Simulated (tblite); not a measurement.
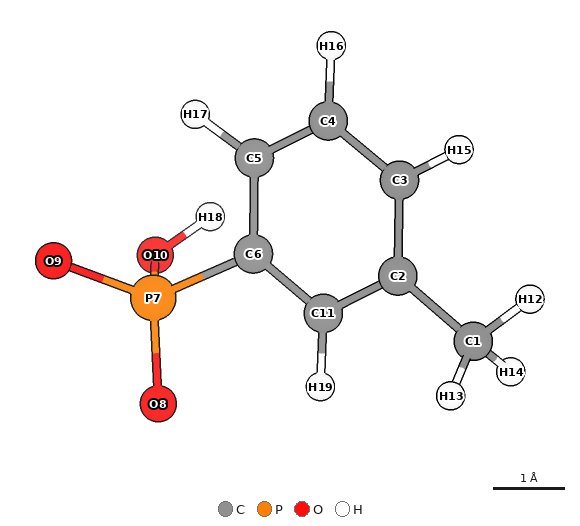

Starting structure of C$_{7}$H$_{8}$O$_{3}$P (charge −1). Style: ball-and-stick. Shown from a free direction.

The calculation used GFN2-xTB geometry optimisation, gas phase in tblite 0.8.0.

```xyz
19

C    -2.6527   -0.9934   -0.2943
C    -1.4494   -0.1648   -0.0629
C    -1.4842    1.0824    0.5207
C    -0.3502    1.8352    0.7210
C     0.8672    1.3038    0.3721
C     0.8951    0.0521   -0.2054
P     2.5271   -0.5690   -0.6611
O     2.3587   -1.8633   -1.4043
O     3.3013    0.5846   -1.6112
O     3.4633   -0.8427    0.7357
C    -0.2269   -0.6949   -0.4207
H    -3.5662   -0.4257    0.0820
H    -2.8503   -1.2266   -1.3328
H    -2.6213   -1.9141    0.3356
H    -2.4608    1.5150    0.8113
H    -0.3995    2.8110    1.1892
H     1.8148    1.8520    0.5119
H     2.9855   -0.6717    1.5627
H    -0.1613   -1.6606   -0.8568
```

Predict the outcome.

Answer. Over 78 geometry steps the energy falls by 1.309 eV. The atom that moves furthest after the best rigid fit is H18 (0.86 Å). Largest moves by element: H 0.86 Å, O 0.38 Å, C 0.08 Å, P 0.08 Å. Among the contacts that change: P7–O9 1.683 → 1.483 Å, C1–H12 1.139 → 1.089 Å, C6–P7 1.805 → 1.848 Å, P7–O10 1.704 → 1.675 Å. Bond angles that change, for instance: C6–P7–O10 110.2° → 98.7°, P7–O10–H18 113.6° → 102.1°, O8–P7–O9 111.3° → 121.8°. Among other motions, torsion angles change about P7–O10 by about 90°. Cost: 0.76 s on 1 thread of Arm Neoverse V1 (shared host).

Final geometry:

```xyz
19

C    -2.6875   -0.9763   -0.2695
C    -1.4577   -0.1436   -0.0357
C    -1.5449    1.1237    0.5223
C    -0.4030    1.8834    0.7298
C     0.8351    1.3793    0.3806
C     0.9365    0.1125   -0.1688
P     2.5868   -0.5305   -0.6968
O     2.4712   -1.9693   -1.0754
O     3.2193    0.4662   -1.5946
O     3.3644   -0.4801    0.7863
C    -0.2037   -0.6361   -0.3771
H    -3.5849   -0.4500    0.0529
H    -2.7859   -1.2165   -1.3282
H    -2.6191   -1.9166    0.2779
H    -2.5144    1.5243    0.7964
H    -0.4912    2.8723    1.1645
H     1.7403    1.9502    0.5236
H     3.2224   -1.3642    1.1172
H    -0.0934   -1.6194   -0.8128
```

The end point in the same view:

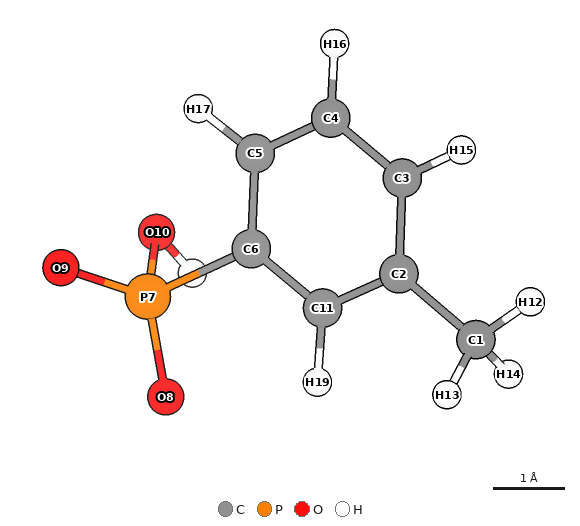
